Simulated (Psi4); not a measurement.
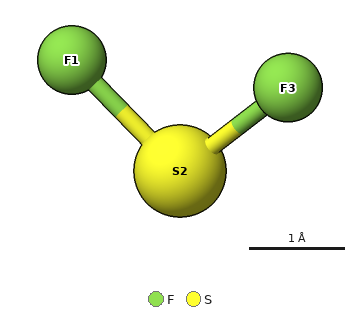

Fig. 1: The structure (ball-and-stick view, seen at a tilt; atoms are numbered from 1 in the order of the input).

**Run report: SF₂, excited-state calculation**

System: SF₂ (sulfur difluoride), SMILES FSF.
Method: TDA (wB97X)/jun-cc-pVTZ, RKS (Psi4 1.11).

The geometry comes from this level: GFN2-xTB.

### Input file (job.inp)
```python
memory 1600 MB

molecule {
  0 1
  F      0.454740     1.131520     0.375070
  S     -0.626960     0.131720    -0.328340
  F      0.172220    -1.263230    -0.046730
  symmetry c1
}

set globals {
  basis jun-cc-pVTZ
  reference rks
  puream true
  scf_type pk
  dft_radial_points 99
  dft_spherical_points 590
  save_jk true
}

from psi4.driver.procrouting.response.scf_response import tdscf_excitations
result, w = energy("wb97x", return_wfn=True)
states = tdscf_excitations(w, states=4, tda=True)
```

Run as:
```bash
psi4 -n 1 job.inp job.out
```

### Output
```
Psi4 1.11 release

   => Loading Basis Set <=

    Name: JUN-CC-PVTZ
    Role: ORBITAL
    Keyword: BASIS

         ---------------------------------------------------------
                                   SCF
                              RKS Reference
                        1 Threads,   1525 MiB Core
         ---------------------------------------------------------

  ==> Geometry <==

    Molecular point group: c1
    Full point group: Cs

    Geometry (in Angstrom), charge = 0, multiplicity = 1:

       Center              X                  Y                   Z               Mass
    ------------   -----------------  -----------------  -----------------  -----------------
         F            0.710168423972     1.112385517047     0.000000000000    18.998403162730
         S           -0.576409069980     0.107806545459    -0.000000000000    31.972071174400
         F            0.259860038585    -1.293811214509     0.000000000000    18.998403162730

  Running in c1 symmetry.

  Rotational constants: A =      0.83267  B =      0.29614  C =      0.21845 [cm^-1]
  Rotational constants: A =  24962.88389  B =   8878.05183  C =   6548.92580 [MHz]
  Nuclear repulsion =  110.880898127985262

  Charge       = 0
  Multiplicity = 1
  Electrons    = 34
  Nalpha       = 17
  Nbeta        = 17

  ==> Algorithm <==

  SCF Algorithm Type is PK.
  DIIS enabled.
  MOM disabled.
  Fractional occupation disabled.
  Guess Type is SAD.
  Energy threshold   = 1.00e-06
  Density threshold  = 1.00e-06
  Integral threshold = 1.00e-12

  ==> Primary Basis <==

  Basis Set: JUN-CC-PVTZ
    Blend: JUN-CC-PVTZ
    Number of shells: 41
    Number of basis functions: 121
    Number of Cartesian functions: 139
    Spherical Harmonics?: true
    Max angular momentum: 3

  ==> DFT Potential <==

   => LibXC <=

    Version 7.1.2

   => Composite Functional: WB97X <=

    wB97X Hyb-GGA Exchange-Correlation Functional

    Deriv               =              1
    GGA                 =           TRUE
    Meta                =          FALSE

    Exchange Hybrid     =           TRUE
    MP2 Hybrid          =          FALSE

   => Exchange-Correlation Functionals <=

    1.0000   wB97X range-separated functional

   => Exact (HF) Exchange <=

    0.8423            HF,LR [omega = 0.3000]
    0.1577               HF

   => LibXC Density Thresholds  <==

    XC_HYB_GGA_XC_WB97X:  1.00E-14

   => Molecular Quadrature <=

    Radial Scheme          =       TREUTLER
    Pruning Scheme         =           NONE
    Nuclear Scheme         =       TREUTLER

    Blocking Scheme        =         OCTREE
    BS radius alpha        =              1
    Pruning alpha          =              1
    Radial Points          =             99
    Spherical Points       =            590
    Total Points           =         171862
    Total Blocks           =           1352
    Max Points             =            256
    Max Functions          =            121
    Weights Tolerance      =       1.00E-15

  ==> Integral Setup <==

  Using in-core PK algorithm.
   Calculation information:
      Number of atoms:                   3
      Number of AO shells:              41
      Number of primitives:            121
      Number of atomic orbitals:       139
      Number of basis functions:       121

      Integral cutoff                 1.00e-12
      Number of threads:                 1

  Performing in-core PK
  Using 81729813 doubles for integral storage.
  We computed 364577 shell quartets total.
  Whereas there are 371091 unique shell quartets.

  Computing range-separated integrals for PK
  We computed 364577 wK shell quartets total.
  Whereas there are 371091 wK unique shell quartets.

  ==> DiskJK: Disk-Based J/K Matrices <==

    J tasked:                  Yes
    K tasked:                  Yes
    wK tasked:                 Yes
    Omega:               3.000E-01
    Memory [MiB]:             1029
    Schwarz Cutoff:          1E-12

  Cached 20.0% of DFT collocation blocks in 0.106 [GiB].

  Minimum eigenvalue in the overlap matrix is 1.4125931075E-03.
  Reciprocal condition number of the overlap matrix is 2.4826599991E-04.
    Using symmetric orthogonalization.

  ==> Pre-Iterations <==

  SCF Guess: Superposition of Atomic Densities via on-the-fly atomic UHF (no occupation information).

   -------------------------
    Irrep   Nso     Nmo
   -------------------------
     A        121     121
   -------------------------
    Total     121     121
   -------------------------

  ==> Iterations <==

                        Total Energy        Delta E     RMS |[F,P]|

   @RKS iter SAD:  -597.44782882491222   -5.97448e+02   0.00000e+00
   @RKS iter   1:  -597.81675657359688   -3.68928e-01   3.46735e-03 ADIIS/DIIS
   @RKS iter   2:  -597.81767314555543   -9.16572e-04   3.72525e-03 ADIIS/DIIS
   @RKS iter   3:  -597.87150669741777   -5.38336e-02   4.63087e-04 ADIIS/DIIS
   @RKS iter   4:  -597.87244146100761   -9.34764e-04   6.03830e-05 DIIS
   @RKS iter   5:  -597.87249172094857   -5.02599e-05   1.67859e-05 DIIS
   @RKS iter   6:  -597.87249477752323   -3.05657e-06   4.29385e-06 DIIS
   @RKS iter   7:  -597.87249508895968   -3.11436e-07   8.09908e-07 DIIS
  Energy and wave function converged.

  ==> Post-Iterations <==

   Electrons on quadrature grid:
      Ntotal   =   33.9999992438 ; deviation = -7.562e-07

    Orbital Energies [Eh]
    ---------------------

    Doubly Occupied:

       1A    -89.024037     2A    -24.792598     3A    -24.792494
       4A     -8.174671     5A     -6.142569     6A     -6.137792
       7A     -6.121630     8A     -1.385544     9A     -1.347058
      10A     -0.871786    11A     -0.674855    12A     -0.637965
      13A     -0.621160    14A     -0.573828    15A     -0.556866
      16A     -0.543703    17A     -0.369232

    Virtual:

      18A      0.001780    19A      0.034964    20A      0.087630
      21A      0.099384    22A      0.107400    23A      0.116337
      24A      0.196794    25A      0.216859    26A      0.228185
      27A      0.237305    28A      0.240050    29A      0.297285
      30A      0.301005    31A      0.314720    32A      0.321790
      33A      0.345895    34A      0.369071    35A      0.378012
      36A      0.407431    37A      0.494341    38A      0.513327
      39A      0.619771    40A      0.631267    41A      0.639063
      42A      0.640535    43A      0.671000    44A      0.758271
      45A      0.778692    46A      0.806868    47A      0.837883
      48A      0.888833    49A      0.945499    50A      0.992390
      51A      1.001744    52A      1.014043    53A      1.015250
      54A      1.076566    55A      1.132240    56A      1.144555
      57A      1.157843    58A      1.209643    59A      1.289741
      60A      1.370309    61A      1.380946    62A      1.671408
      63A      1.741169    64A      1.782203    65A      1.783498
      66A      1.786432    67A      1.819686    68A      1.943878
      69A      1.958490    70A      1.972561    71A      2.064827
      72A      2.080946    73A      2.095873    74A      2.192304
      75A      2.213797    76A      2.241618    77A      2.609654
      78A      2.618583    79A      2.689810    80A      2.699548
      81A      2.703310    82A      2.773823    83A      2.777931
      84A      2.827180    85A      2.830863    86A      2.936781
      87A      3.124147    88A      3.415060    89A      4.620575
      90A      4.807753    91A      4.810517    92A      4.846267
      93A      4.929253    94A      5.392803    95A      5.507218
      96A      6.910114    97A      6.933109    98A      6.933328
      99A      6.934626   100A      6.934791   101A      6.940109
     102A      6.944155   103A      6.958741   104A      7.098306
     105A      7.100103   106A      7.128377   107A      7.134672
     108A      7.256584   109A      7.391336   110A      8.737238
     111A      8.778842   112A      8.780943   113A      8.787553
     114A      8.830636   115A      8.837842   116A      8.847390
     117A      8.923079   118A      9.021515   119A      9.028891
     120A     11.867291   121A     11.940902

    Final Occupation by Irrep:
              A
    DOCC [    17 ]
    NA   [    17 ]
    NB   [    17 ]

  @RKS Final Energy:  -597.87249508895968

   => Energetics <=

    Nuclear Repulsion Energy =            110.8808981279852617
    One-Electron Energy =               -1048.3895206985218920
    Two-Electron Energy =                 374.4115608003849047
    DFT Exchange-Correlation Energy =     -34.7754333188078988
    Empirical Dispersion Energy =           0.0000000000000000
    VV10 Nonlocal Energy =                  0.0000000000000000
    Total Energy =                       -597.8724950889596812

Computation Completed

Properties will be evaluated at   0.000000,   0.000000,   0.000000 [a0]

Properties computed using the SCF density matrix

 Multipole Moments:

 ------------------------------------------------------------------------------------
     Multipole            Electronic (a.u.)      Nuclear  (a.u.)        Total (a.u.)
 ------------------------------------------------------------------------------------

 L = 1.  Multiply by 2.5417464519 to convert [e a0] to [Debye]
 Dipole X            :          0.4204043           -0.9302913           -0.5098870
 Dipole Y            :         -0.0788327            0.1739936            0.0951609
 Dipole Z            :          0.0000000           -0.0000000            0.0000000
 Magnitude           :                                                    0.5186910

 ------------------------------------------------------------------------------------

	total time  =         18 seconds =       0.30 minutes

******************************************************************************************
**********                               WARNING                                **********
**********       The names of excited state variables changed between 1.5       **********
**********     and 1.6. For a quick solution, remove the symmetry specifier     **********
**********   from the variable name. For full details, see 'Notes on Psivars'   **********
**********                        in the documentation.                         **********
******************************************************************************************

         ---------------------------------------------------------
                         TDSCF excitation energies
         ---------------------------------------------------------

  ==> Options <==

     Residual threshold  : 1.0000e-04
     Initial guess       : denominators
     Reference           : RHF
     Solver type         : TDA (Davidson)

  ==> Requested Excitations <==

      4 singlet states with A symmetry

  ==> Seeking the lowest 4 singlet states with A symmetry

                         Generalized Davidson Solver

  ==> Options <==

    Max number of iterations        = 60
    Eigenvector tolerance           = 1.0000e-04
    Max number of expansion vectors = 800

  => Iterations <=
                           Max[D[value]]     Max[|R|]   # vectors
  DavidsonSolver iter   1:   3.17574e-01  1.10737e-01     16
  DavidsonSolver iter   2:   8.93343e-03  2.71581e-02     20
  DavidsonSolver iter   3:   8.06662e-04  8.83242e-03     24
  DavidsonSolver iter   4:   5.74276e-05  3.44298e-03     28
  DavidsonSolver iter   5:   1.05357e-05  1.65729e-03     32
  DavidsonSolver iter   6:   2.53968e-06  8.78847e-04     36
  DavidsonSolver iter   7:   4.66811e-07  2.71000e-04     37
  DavidsonSolver iter   8:   5.91153e-08  1.18587e-04     38
  DavidsonSolver iter   9:   8.47994e-09  6.34596e-05     39      Converged

******************************************************************************************
**********                               WARNING                                **********
**********  Length-gauge rotatory strengths are **NOT** gauge-origin invariant  **********
******************************************************************************************

                                    Excitation Energy         Total Energy        Oscillator Strength             Rotatory Strength
     #   Sym: GS->ES (Trans)        au              eV              au          au (length)    au (velocity)    au (length)    au (velocity)
    ---- -------------------- --------------- --------------- --------------- --------------- --------------- --------------- ---------------
     1        A->A (1 A)       0.12084         3.28823        -597.75165       0.0000          0.0000          0.0000         -0.0000
     2        A->A (1 A)       0.17586         4.78535        -597.69664       0.0071          0.0537         -0.0000         -0.0000
     3        A->A (1 A)       0.27344         7.44061        -597.59906       0.0943          0.0660         -0.0000         -0.0000
     4        A->A (1 A)       0.31169         8.48141        -597.56081       0.0338          0.0347         -0.0000         -0.0000

Contributing excitations
Only contributions with abs(coeff) > 1.00e-01 will be printed:

Excited State    1 (1 A):   0.12084 au   377.05 nm f = 0.0000
  Sums of squares: Xssq =  1.000000e+00
     17a  ->  18a     0.982878 (96.605%)
     17a  ->  22a    -0.170630 ( 2.911%)

Excited State    2 (1 A):   0.17586 au   259.09 nm f = 0.0071
  Sums of squares: Xssq =  1.000000e+00
     17a  ->  19a    -0.957735 (91.726%)
     17a  ->  23a     0.248174 ( 6.159%)

Excited State    3 (1 A):   0.27344 au   166.63 nm f = 0.0943
  Sums of squares: Xssq =  1.000000e+00
     17a  ->  20a     0.974894 (95.042%)
     17a  ->  25a    -0.168691 ( 2.846%)

Excited State    4 (1 A):   0.31169 au   146.18 nm f = 0.0338
  Sums of squares: Xssq =  1.000000e+00
     17a  ->  21a     0.988501 (97.713%)

******************************************************************************************
**********                               WARNING                                **********
**********       The names of excited state variables changed between 1.5       **********
**********     and 1.6. For a quick solution, remove the symmetry specifier     **********
**********   from the variable name. For full details, see 'Notes on Psivars'   **********
**********                        in the documentation.                         **********
******************************************************************************************

    Psi4 run time: 0:00:51.32
```

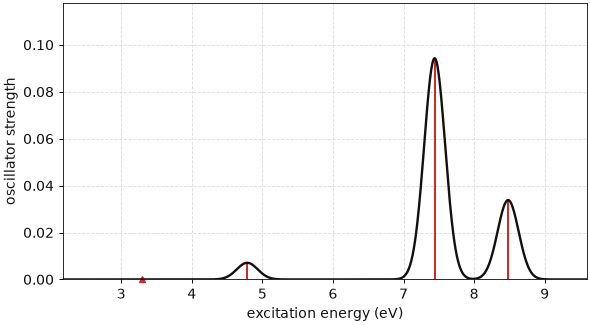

Fig. 2: Computed excitations as sticks (degenerate states added up, dark ones marked on the axis), with a Gaussian envelope of 0.35 eV full width at half maximum, scaled to the tallest. Of the 4 states the lowest lies at 3.29 eV (f = 0.000); the strongest line is at 7.44 eV, or 167 nm (f = 0.094).

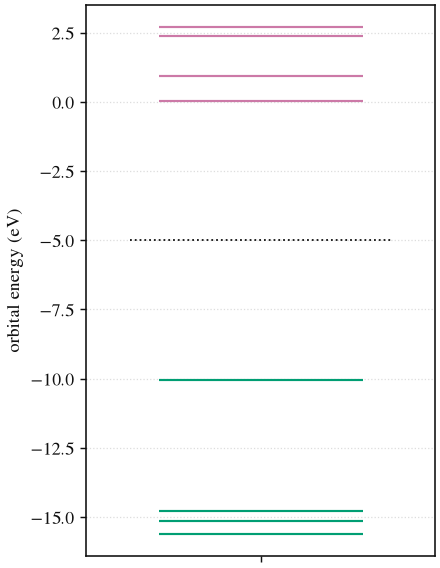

Fig. 3: Orbital energies near the frontier; the dotted line parts filled from empty levels, and levels within 0.02 eV of each other stand side by side. Highest filled −10.05 eV, lowest empty 0.05 eV, 10.10 eV apart.

### Summary

| quantity | value |
| --- | --- |
| outcome | converged |
| total energy | −597.872495 hartree |
| basis functions | 121 |
| HOMO | −10.05 eV |
| LUMO | 0.05 eV |
| dipole moment | 1.32 D |
| lowest excitation | 3.29 eV |
| hardware | 1 thread of Intel Xeon (Granite Rapids), 16 GiB of memory available, shared host |
| wall time | 53 s |
| peak memory | 1.1 GiB |
